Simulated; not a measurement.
## Geometry relaxation of CH4AlO2

CH4AlO2, multiplicity 2, computed with r2SCAN/def2-SVP, UKS.

Figures and captions count atoms from 1; the log counts them from 0 in places.

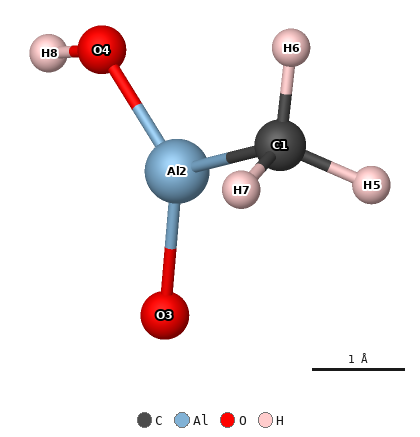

Figure 1. The starting structure (ball-and-stick view, seen at a tilt; atoms are numbered from 1 in the order of the input). Sticks mark near contacts. Bond lengths as drawn: Al–C 1.93 Å, Al–O 1.70 Å, C–H 1.09 Å and H–O 0.95 Å.

Input file
```yaml
crystal:
  periodic: [false, false, false]
  atoms:
    - {symbol: C, position_ang: [-0.025110, 1.109820, -1.034090]}
    - {symbol: Al, position_ang: [-0.001290, -0.302910, 0.285630]}
    - {symbol: O, position_ang: [0.957740, -1.672870, -0.006720]}
    - {symbol: O, position_ang: [-0.933740, -0.131550, 1.694140]}
    - {symbol: H, position_ang: [-0.226970, 0.712350, -2.032300]}
    - {symbol: H, position_ang: [-0.780650, 1.863510, -0.803740]}
    - {symbol: H, position_ang: [0.945840, 1.611200, -1.084700]}
    - {symbol: H, position_ang: [-0.984140, -0.767250, 2.404460]}
basis:
  gaussian: {orbitals: def2-SVP}
magnetization: {spin_polarized: true, initial_magnetization: 1}
hamiltonian: {xc: {name: r2SCAN}}
relax: {}
```

Hardware: 1 thread of Arm Neoverse V1, 24 GiB of memory available, shared host.

Launch command:
```bash
dft run job.yaml --threads 1 --pin off --max-ram 3480MiB --events-out events.jsonl --progress --plain --runs-dir runs
```

The program's output
```
The last accepted step is kept in runs//last_step.txt (removed where the run ends without a failure and the disk answers)
Functional definition: r2SCAN
  name "r2SCAN"
  parameter k0 = 0.174
  parameter k1 = 0.065
  parameter a1 = 4.9479
  exchange = r2scan_x(k0 = k0, k1 = k1, a1 = a1)
  correlation = r2scan_c
869 factors; their error is unknown
mean field evaluation 1: about -11772.2846 eV, gradient 5.4e1 eV
mean field evaluation 2: about -11743.1764 eV, gradient 9.5e1 eV
mean field evaluation 4: about -11784.2172 eV, gradient 5.1e0 eV
mean field evaluation 8: about -11784.3394 eV, gradient 1.5e-1 eV
mean field evaluation 16: about -11784.3035 eV, gradient 6.7e-4 eV
mean field evaluation 32: about -11784.3035 eV, gradient 1.3e-5 eV
mean field -11784.30351468 eV, -433.0651664767 hartree, gradient 1.2e-5 eV, S^2 0.754023; 4 other end points of the search recorded, 0 dependent functions left out
the calculation of the forces begins
reference -11784.30352770 eV, -433.0651669552 hartree; 20, 19 occupied and 60, 61 virtual orbitals, 869 factors
relax step   1: F+E_penalty+E_count = -11784.30351468 eV  Δ(F+E_penalty+E_count) = +0.000e0 eV  max|allowed force component| = 1.208e0 eV/Å  Δτ_max = 0.0000 Å  (97 SCF iters, accepted)
these checks for a lower state are left out or cut short: starts, cluster_reference, orbital_swaps, neighbouring_geometries, increment
869 factors; their error is unknown
mean field -11784.33682499 eV, -433.0663906081 hartree, gradient 1.6e-5 eV, S^2 0.754040; 0 other end points of the search recorded, 0 dependent functions left out
[... from here on the field's lines of each further geometry are left out, up to the last ...]
relax step   2: F+E_penalty+E_count = -11784.33682499 eV  Δ(F+E_penalty+E_count) = -3.331e-2 eV  max|allowed force component| = 7.019e-1 eV/Å  Δτ_max = 0.0236 Å  (57 SCF iters, accepted)
relax step   3: F+E_penalty+E_count = -11784.35161312 eV  Δ(F+E_penalty+E_count) = -1.479e-2 eV  max|allowed force component| = 1.035e-1 eV/Å  Δτ_max = 0.0315 Å  (59 SCF iters, accepted)
relax step   4: F+E_penalty+E_count = -11784.35297696 eV  Δ(F+E_penalty+E_count) = -1.364e-3 eV  max|allowed force component| = 1.323e-1 eV/Å  Δτ_max = 0.0219 Å  (57 SCF iters, accepted)
relax step   5: F+E_penalty+E_count = -11784.35357961 eV  Δ(F+E_penalty+E_count) = -6.026e-4 eV  max|allowed force component| = 1.701e-2 eV/Å  Δτ_max = 0.0089 Å  (58 SCF iters, accepted)
relax step   6: F+E_penalty+E_count = -11784.35368040 eV  Δ(F+E_penalty+E_count) = -1.008e-4 eV  max|allowed force component| = 5.179e-3 eV/Å  Δτ_max = 0.0128 Å  (58 SCF iters, accepted)
relax step   7: F+E_penalty+E_count = -11784.35373991 eV  Δ(F+E_penalty+E_count) = -5.951e-5 eV  max|allowed force component| = 1.059e-2 eV/Å  Δτ_max = 0.0166 Å  (59 SCF iters, accepted)
relax step   8: F+E_penalty+E_count = -11784.35381596 eV  Δ(F+E_penalty+E_count) = -7.605e-5 eV  max|allowed force component| = 2.441e-2 eV/Å  Δτ_max = 0.0312 Å  (58 SCF iters, accepted)
relax step   9: F+E_penalty+E_count = -11784.35386574 eV  Δ(F+E_penalty+E_count) = -4.978e-5 eV  max|allowed force component| = 3.768e-2 eV/Å  Δτ_max = 0.0257 Å  (55 SCF iters, accepted)
relax step  10: F+E_penalty+E_count = -11784.35398956 eV  Δ(F+E_penalty+E_count) = -1.238e-4 eV  max|allowed force component| = 5.548e-2 eV/Å  Δτ_max = 0.0256 Å  (59 SCF iters, accepted)
relax step  11: F+E_penalty+E_count = -11784.35415059 eV  Δ(F+E_penalty+E_count) = -1.610e-4 eV  max|allowed force component| = 4.829e-2 eV/Å  Δτ_max = 0.0119 Å  (58 SCF iters, accepted)
relax step  12: F+E_penalty+E_count = -11784.35452229 eV  Δ(F+E_penalty+E_count) = -3.717e-4 eV  max|allowed force component| = 3.416e-2 eV/Å  Δτ_max = 0.0427 Å  (95 SCF iters, accepted)
relax step  13: F+E_penalty+E_count = -11784.35453999 eV  Δ(F+E_penalty+E_count) = -1.770e-5 eV  max|allowed force component| = 8.683e-2 eV/Å  Δτ_max = 0.0643 Å  (96 SCF iters, accepted)
relax step  14: F+E_penalty+E_count = -11784.35484475 eV  Δ(F+E_penalty+E_count) = -3.048e-4 eV  max|allowed force component| = 4.361e-2 eV/Å  Δτ_max = 0.0113 Å  (60 SCF iters, accepted)
relax step  15: F+E_penalty+E_count = -11784.35507381 eV  Δ(F+E_penalty+E_count) = -2.291e-4 eV  max|allowed force component| = 1.047e-2 eV/Å  Δτ_max = 0.0162 Å  (59 SCF iters, accepted)
relax step  16: F+E_penalty+E_count = -11784.35525860 eV  Δ(F+E_penalty+E_count) = -1.848e-4 eV  max|allowed force component| = 2.882e-2 eV/Å  Δτ_max = 0.0567 Å  (83 SCF iters, accepted)
relax step  17: F+E_penalty+E_count = -11784.35531688 eV  Δ(F+E_penalty+E_count) = -5.828e-5 eV  max|allowed force component| = 7.296e-2 eV/Å  Δτ_max = 0.0428 Å  (57 SCF iters, accepted)
relax step  18: F+E_penalty+E_count = -11784.35556011 eV  Δ(F+E_penalty+E_count) = -2.432e-4 eV  max|allowed force component| = 2.643e-2 eV/Å  Δτ_max = 0.0046 Å  (52 SCF iters, accepted)
relax step  19: F+E_penalty+E_count = -11784.35572350 eV  Δ(F+E_penalty+E_count) = -1.634e-4 eV  max|allowed force component| = 4.125e-3 eV/Å  Δτ_max = 0.0140 Å  (60 SCF iters, accepted)
relax step  20: F+E_penalty+E_count = -11784.35588213 eV  Δ(F+E_penalty+E_count) = -1.586e-4 eV  max|allowed force component| = 8.583e-3 eV/Å  Δτ_max = 0.0345 Å  (55 SCF iters, accepted)
relax step  21: F+E_penalty+E_count = -11784.35378831 eV  Δ(F+E_penalty+E_count) = +2.094e-3 eV  max|allowed force component| = 1.915e-1 eV/Å  Δτ_max = 0.1113 Å  (96 SCF iters, rejected (line search))
relax step  22: F+E_penalty+E_count = -11784.35600693 eV  Δ(F+E_penalty+E_count) = -1.248e-4 eV  max|allowed force component| = 2.295e-2 eV/Å  Δτ_max = 0.0339 Å  (55 SCF iters, accepted)
relax step  23: F+E_penalty+E_count = -11784.35606262 eV  Δ(F+E_penalty+E_count) = -5.570e-5 eV  max|allowed force component| = 3.709e-2 eV/Å  Δτ_max = 0.0324 Å  (54 SCF iters, accepted)
relax step  24: F+E_penalty+E_count = -11784.35614274 eV  Δ(F+E_penalty+E_count) = -8.011e-5 eV  max|allowed force component| = 1.912e-2 eV/Å  Δτ_max = 0.0077 Å  (49 SCF iters, accepted)
relax step  25: F+E_penalty+E_count = -11784.35615573 eV  Δ(F+E_penalty+E_count) = -1.299e-5 eV  max|allowed force component| = 2.266e-2 eV/Å  Δτ_max = 0.0320 Å  (54 SCF iters, accepted)
the calculation of the forces begins
reference -11784.35629994 eV, -433.0671062991 hartree; 20, 19 occupied and 60, 61 virtual orbitals, 869 factors
relax step  26: F+E_penalty+E_count = -11784.35628706 eV  Δ(F+E_penalty+E_count) = -1.313e-4 eV  max|allowed force component| = 8.838e-3 eV/Å  Δτ_max = 0.0116 Å  (57 SCF iters, accepted)
869 factors; their error is unknown
mean field evaluation 352: about -11784.3924 eV, gradient 1.4e-1 eV
mean field evaluation 384: about -11784.1536 eV, gradient 1.4e0 eV
```

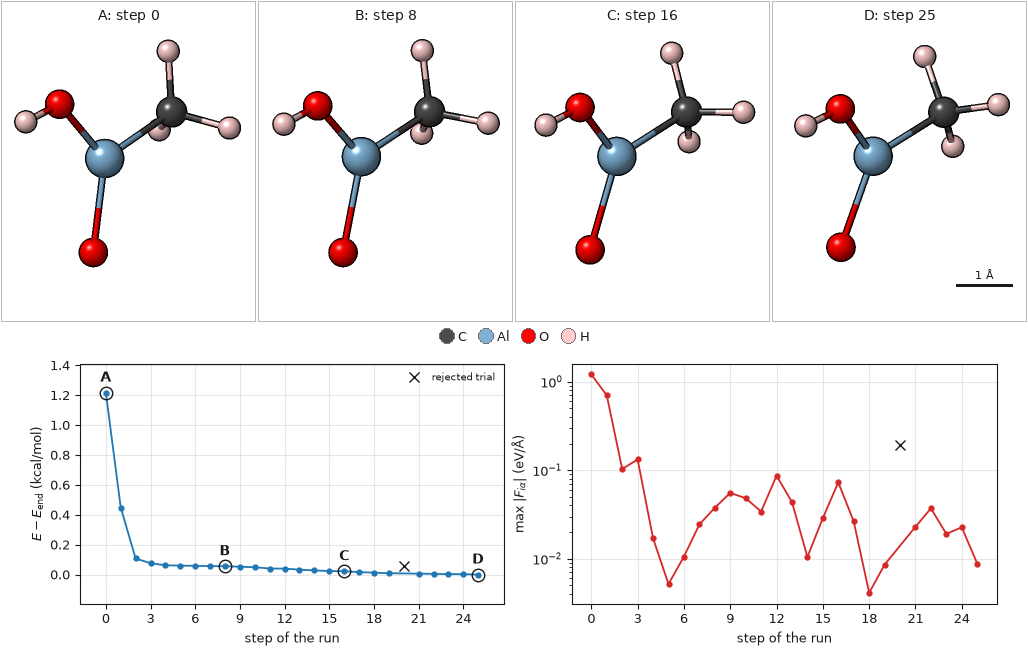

Figure 2. Frames of the relaxation (ball-and-stick view, seen at a tilt) above the curves, on which the letters mark them (the first geometry is step 0 here and step 1 in the log).

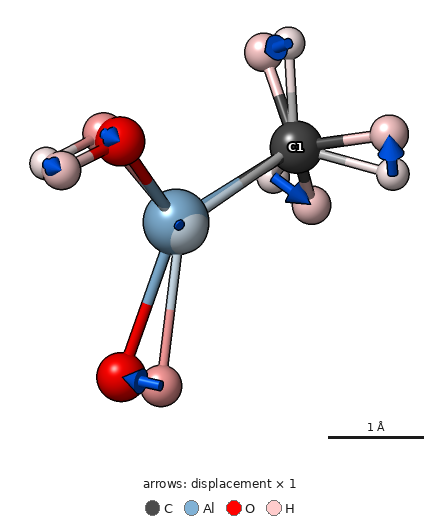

Figure 3. Start (faint) and end (solid) with the displacements as blue arrows, at true length (ball-and-stick view, seen at a tilt). The two geometries are laid on each other by the best rigid fit. H5 moves most after the best rigid fit: 0.51 Å. By element the largest moves are H 0.51 Å, O 0.49 Å, Al 0.08 Å, C 0.03 Å. Distances before and after: Al2–O3 1.698 → 1.749 Å, C1–H5 1.093 → 1.101 Å, O4–H8 0.955 → 0.960 Å. Among the angles that change: O3–Al2–O4 122.3° → 117.7°, C1–Al2–O4 119.1° → 122.0°, Al2–O4–H8 125.4° → 128.1°. Over 25 geometry steps the energy falls by 1.22 kcal/mol. Largest force component: 1.2 eV/Å at the start, 0.0088 eV/Å at the end. The line search rejected the trial step at point 20 (counted from 0) and went back. (Atoms are counted from 1 in the order of the input.)

```
mean field -11784.35628706 eV, -433.0671058259 hartree, gradient 9.8e-6 eV, S^2 0.754068; 5 other end points of the search recorded, 0 dependent functions left out
the calculation of the forces begins
reference -11784.35629994 eV, -433.0671062991 hartree; 20, 19 occupied and 60, 61 virtual orbitals, 869 factors
Total energy: -11784.35629994 eV, -433.0671062991 hartree
Atom 0 at    -0.015018     1.119747    -1.059186 Å, force     0.002313    -0.000722     0.002972 eV/Å
Atom 1 at    -0.074935    -0.305374     0.249183 Å, force    -0.003246    -0.004813    -0.008838 eV/Å
Atom 2 at     0.529771    -1.896524    -0.150868 Å, force    -0.000860     0.004813     0.003139 eV/Å
Atom 3 at    -0.704951    -0.068134     1.810259 Å, force     0.001016     0.000580     0.005803 eV/Å
Atom 4 at     0.270858     0.771107    -2.063374 Å, force     0.001759    -0.002339    -0.004371 eV/Å
Atom 5 at    -0.996808     1.615921    -1.135971 Å, force    -0.003297    -0.000627     0.001461 eV/Å
Atom 6 at     0.712442     1.890542    -0.753370 Å, force     0.001979     0.003078     0.001692 eV/Å
Atom 7 at    -0.769679    -0.704985     2.526009 Å, force     0.000337     0.000029    -0.001859 eV/Å
Dipole moment:    -0.086317     0.179902     0.111949 e Å
```

Trajectory as extended XYZ (Å, eV, eV/Å), 13 of the 26 frames kept, from step=1 to step=26
```
8
Properties=species:S:1:pos:R:3:forces:R:3 step=1 energy=-11784.30351
C    -0.0251    1.1098   -1.0341    0.1312  -0.2425   0.0362
Al   -0.0013   -0.3029    0.2856   -0.7385   1.2080   0.0843
O     0.9577   -1.6729   -0.0067    0.7015  -1.0672  -0.1531
O    -0.9337   -0.1316    1.6941    0.0246   0.0468  -0.0882
H    -0.2270    0.7124   -2.0323   -0.0597  -0.0729  -0.2974
H    -0.7806    1.8635   -0.8037   -0.2570   0.1909   0.1232
H     0.9458    1.6112   -1.0847    0.2648   0.1455  -0.0238
H    -0.9841   -0.7672    2.4045   -0.0671  -0.2086   0.3188
8
Properties=species:S:1:pos:R:3:forces:R:3 step=3 energy=-11784.35161
C    -0.0185    1.1190   -1.0547   -0.0311  -0.0002   0.0458
Al   -0.0192   -0.2805    0.2887   -0.0025   0.1035  -0.0863
O     0.9527   -1.7075    0.0205   -0.0074  -0.0338   0.0403
O    -0.9332   -0.1489    1.7182    0.0372  -0.0904   0.0241
H    -0.2196    0.7276   -2.0651    0.0055  -0.0001   0.0074
H    -0.7889    1.8723   -0.8179    0.0224  -0.0122  -0.0165
H     0.9555    1.6346   -1.0965   -0.0098  -0.0067  -0.0003
H    -0.9771   -0.7944    2.4295   -0.0143   0.0400  -0.0147
8
Properties=species:S:1:pos:R:3:forces:R:3 step=5 energy=-11784.35358
C    -0.0215    1.1246   -1.0557    0.0170  -0.0142  -0.0148
Al   -0.0169   -0.2777    0.2783   -0.0093   0.0039   0.0126
O     0.9346   -1.7246    0.0360   -0.0008  -0.0036   0.0027
O    -0.9174   -0.1580    1.7160    0.0027  -0.0083   0.0051
H    -0.2065    0.7313   -2.0685    0.0029   0.0070   0.0022
H    -0.7981    1.8727   -0.8306   -0.0137   0.0100   0.0043
H     0.9491    1.6472   -1.0873   -0.0022   0.0015  -0.0028
H    -0.9716   -0.7931    2.4346    0.0035   0.0038  -0.0092
8
Properties=species:S:1:pos:R:3:forces:R:3 step=7 energy=-11784.35374
C    -0.0209    1.1247   -1.0580   -0.0079   0.0106   0.0033
Al   -0.0218   -0.2781    0.2764    0.0052  -0.0053  -0.0031
O     0.9091   -1.7387    0.0333   -0.0030   0.0053  -0.0027
O    -0.9071   -0.1513    1.7232    0.0010   0.0034  -0.0038
H    -0.1788    0.7335   -2.0760    0.0025   0.0005   0.0039
H    -0.8148    1.8598   -0.8454    0.0100  -0.0094  -0.0046
H     0.9408    1.6648   -1.0676   -0.0058  -0.0037   0.0009
H    -0.9548   -0.7924    2.4367   -0.0020  -0.0014   0.0061
8
Properties=species:S:1:pos:R:3:forces:R:3 step=9 energy=-11784.35387
C    -0.0216    1.1245   -1.0592   -0.0056   0.0247  -0.0258
Al   -0.0323   -0.2825    0.2710    0.0159  -0.0025   0.0176
O     0.8650   -1.7621    0.0140   -0.0120   0.0133  -0.0061
O    -0.8855   -0.1384    1.7366    0.0079  -0.0078  -0.0184
H    -0.1230    0.7341   -2.0858    0.0040   0.0169   0.0377
H    -0.8462    1.8348   -0.8770    0.0315  -0.0266  -0.0112
H     0.9231    1.6953   -1.0241   -0.0373  -0.0242   0.0026
H    -0.9277   -0.7834    2.4472   -0.0046   0.0063   0.0037
8
Properties=species:S:1:pos:R:3:forces:R:3 step=11 energy=-11784.35415
C    -0.0217    1.1236   -1.0585    0.0136   0.0237  -0.0377
Al   -0.0328   -0.2840    0.2706   -0.0060  -0.0123   0.0130
O     0.8377   -1.7762   -0.0069   -0.0111   0.0198   0.0021
O    -0.8702   -0.1302    1.7444    0.0163  -0.0124  -0.0181
H    -0.0881    0.7325   -2.0879    0.0052   0.0199   0.0483
H    -0.8652    1.8163   -0.8971    0.0275  -0.0222  -0.0057
H     0.9095    1.7146   -0.9976   -0.0437  -0.0246  -0.0025
H    -0.9176   -0.7743    2.4555   -0.0019   0.0081   0.0005
8
Properties=species:S:1:pos:R:3:forces:R:3 step=13 energy=-11784.35454
C    -0.0219    1.1194   -1.0578    0.0290   0.0527  -0.0675
Al   -0.0461   -0.2943    0.2637    0.0069  -0.0254   0.0058
O     0.7596   -1.8121   -0.0672   -0.0212   0.0245   0.0181
O    -0.8236   -0.1105    1.7649    0.0081  -0.0096  -0.0119
H     0.0185    0.7359   -2.0924   -0.0060   0.0358   0.0868
H    -0.9160    1.7598   -0.9587    0.0528  -0.0330  -0.0121
H     0.8642    1.7659   -0.9160   -0.0759  -0.0453  -0.0119
H    -0.8831   -0.7418    2.4861    0.0061   0.0004  -0.0073
8
Properties=species:S:1:pos:R:3:forces:R:3 step=16 energy=-11784.35526
C    -0.0197    1.1219   -1.0602    0.0111   0.0179  -0.0029
Al   -0.0482   -0.2934    0.2604   -0.0257  -0.0288  -0.0110
O     0.7003   -1.8387   -0.0741    0.0014   0.0210   0.0019
O    -0.7987   -0.1011    1.7744    0.0109   0.0082  -0.0013
H     0.0771    0.7441   -2.0907    0.0009   0.0083   0.0226
H    -0.9395    1.7280   -0.9986    0.0248  -0.0162  -0.0007
H     0.8319    1.8007   -0.8786   -0.0237  -0.0101  -0.0099
H    -0.8515   -0.7392    2.4901    0.0004  -0.0003   0.0012
8
Properties=species:S:1:pos:R:3:forces:R:3 step=18 energy=-11784.35556
C    -0.0195    1.1216   -1.0608    0.0039   0.0177  -0.0115
Al   -0.0582   -0.2973    0.2555    0.0011  -0.0148   0.0100
O     0.6693   -1.8514   -0.0843   -0.0057   0.0169  -0.0044
O    -0.7812   -0.0935    1.7818    0.0051   0.0030  -0.0118
H     0.1150    0.7499   -2.0894   -0.0029   0.0109   0.0252
H    -0.9529    1.7089   -1.0244    0.0259  -0.0154  -0.0036
H     0.8117    1.8178   -0.8515   -0.0264  -0.0192  -0.0063
H    -0.8325   -0.7336    2.4960   -0.0010   0.0008   0.0024
8
Properties=species:S:1:pos:R:3:forces:R:3 step=20 energy=-11784.35588
C    -0.0183    1.1198   -1.0596    0.0031   0.0040  -0.0027
Al   -0.0618   -0.3010    0.2540   -0.0084   0.0019  -0.0038
O     0.6315   -1.8643   -0.1100    0.0009   0.0000   0.0015
O    -0.7600   -0.0847    1.7893    0.0044  -0.0006  -0.0004
H     0.1600    0.7543   -2.0830    0.0004   0.0041   0.0071
H    -0.9678    1.6807   -1.0538    0.0086  -0.0042  -0.0011
H     0.7846    1.8382   -0.8205   -0.0084  -0.0034  -0.0040
H    -0.8165   -0.7208    2.5064   -0.0006  -0.0018   0.0033
8
Properties=species:S:1:pos:R:3:forces:R:3 step=22 energy=-11784.35601
C    -0.0175    1.1194   -1.0597    0.0033   0.0196  -0.0146
Al   -0.0670   -0.3029    0.2523    0.0001  -0.0038   0.0036
O     0.6023   -1.8745   -0.1226   -0.0058   0.0091   0.0043
O    -0.7437   -0.0790    1.7965    0.0059  -0.0047  -0.0092
H     0.1934    0.7590   -2.0792   -0.0042   0.0074   0.0230
H    -0.9779    1.6622   -1.0779    0.0208  -0.0113  -0.0011
H     0.7646    1.8541   -0.7995   -0.0202  -0.0171  -0.0057
H    -0.8025   -0.7160    2.5127    0.0002   0.0006  -0.0003
8
Properties=species:S:1:pos:R:3:forces:R:3 step=24 energy=-11784.35614
C    -0.0166    1.1191   -1.0594    0.0018   0.0149  -0.0131
Al   -0.0730   -0.3050    0.2502    0.0094  -0.0006   0.0018
O     0.5683   -1.8848   -0.1387   -0.0075   0.0061   0.0051
O    -0.7245   -0.0730    1.8036    0.0011  -0.0052  -0.0048
H     0.2321    0.7641   -2.0720   -0.0060   0.0081   0.0191
H    -0.9882    1.6398   -1.1063    0.0179  -0.0082  -0.0022
H     0.7398    1.8713   -0.7750   -0.0172  -0.0152  -0.0049
H    -0.7863   -0.7092    2.5202    0.0004   0.0001  -0.0010
8
Properties=species:S:1:pos:R:3:forces:R:3 step=26 energy=-11784.35629
C    -0.0150    1.1197   -1.0592    0.0023  -0.0007   0.0030
Al   -0.0749   -0.3054    0.2492   -0.0032  -0.0048  -0.0088
O     0.5298   -1.8965   -0.1509   -0.0009   0.0048   0.0031
O    -0.7050   -0.0681    1.8103    0.0010   0.0006   0.0058
H     0.2709    0.7711   -2.0634    0.0018  -0.0023  -0.0044
H    -0.9968    1.6159   -1.1360   -0.0033  -0.0006   0.0015
H     0.7124    1.8905   -0.7534    0.0020   0.0031   0.0017
H    -0.7697   -0.7050    2.5260    0.0003   0.0000  -0.0019
```

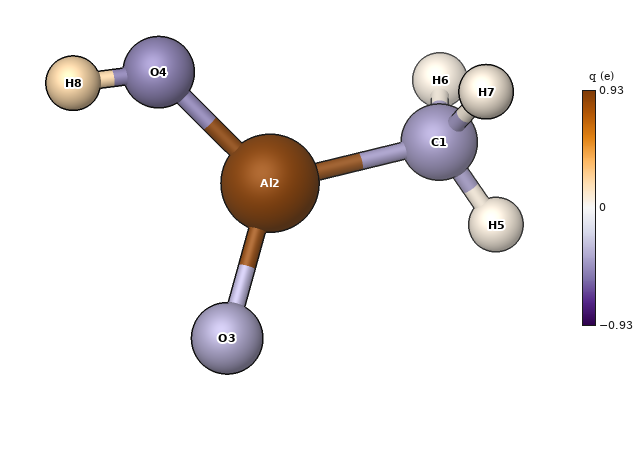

Figure 4. Mulliken charges, as the colour of each atom (ball-and-stick view, seen at a tilt; atoms are numbered from 1 in the order of the input). By element: C −0.47, Al +0.89, O −0.50 to −0.37 and H +0.08 to +0.20 e.

Summary

| quantity | value |
| --- | --- |
| outcome | converged |
| total energy | −433.067106 hartree |
| basis functions | 80 |
| largest force | 0.011 eV/Å |
| ⟨S²⟩ | 0.754 |
| SCF solution under orbital rotations | stable |
| dipole moment | 1.10 D |
| wall time | 6.8 min |
| peak memory | 0.22 GiB |
